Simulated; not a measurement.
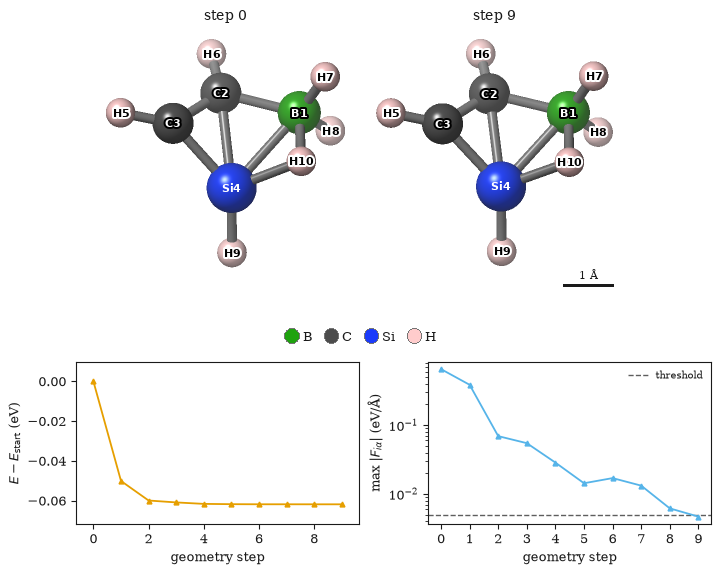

First and last geometry of a relaxation of C2H6BSi (charge +1), with the history of the run. The picture is a ball-and-stick view, seen face on.



These are results of RKS PBE0-D4/def2-TZVP, not measurements. (force threshold 0.005 eV/Å; at most 200 steps)

Q: Read the history and describe the run.

A: It converged. Over 9 geometry steps the energy falls by 0.062 eV. The largest force component goes from 0.65 to 0.0047 eV/Å. The atom that moves furthest after the best rigid fit is H8 (0.048 Å). By element the largest moves are H 0.048 Å, Si 0.041 Å, C 0.016 Å, B 0.009 Å. Near-neighbour distances that change, for instance: C2–Si4 2.014 → 1.970 Å, Si4–H10 1.620 → 1.586 Å, B1–Si4 2.106 → 2.073 Å, C3–Si4 1.786 → 1.758 Å. Bond angles that change, for instance: H7–B1–H10 85.3° → 88.5°, Si4–B1–H8 106.9° → 104.6°, Si4–B1–H7 125.0° → 127.0°. Cost: 66 s on 2 threads of Arm Neoverse N1, on a shared host.

```json
{"step": "0", "E − E(0), eV": "0.0000", "largest force component, eV/Å": "0.6533"}
{"step": "1", "E − E(0), eV": "-0.0500", "largest force component, eV/Å": "0.3867"}
{"step": "2", "E − E(0), eV": "-0.0599", "largest force component, eV/Å": "0.0693"}
{"step": "3", "E − E(0), eV": "-0.0608", "largest force component, eV/Å": "0.0548"}
{"step": "4", "E − E(0), eV": "-0.0616", "largest force component, eV/Å": "0.0286"}
{"step": "5", "E − E(0), eV": "-0.0617", "largest force component, eV/Å": "0.0143"}
{"step": "6", "E − E(0), eV": "-0.0618", "largest force component, eV/Å": "0.0170"}
{"step": "7", "E − E(0), eV": "-0.0618", "largest force component, eV/Å": "0.0132"}
{"step": "8", "E − E(0), eV": "-0.0618", "largest force component, eV/Å": "0.0062"}
{"step": "9", "E − E(0), eV": "-0.0618", "largest force component, eV/Å": "0.0047"}
```
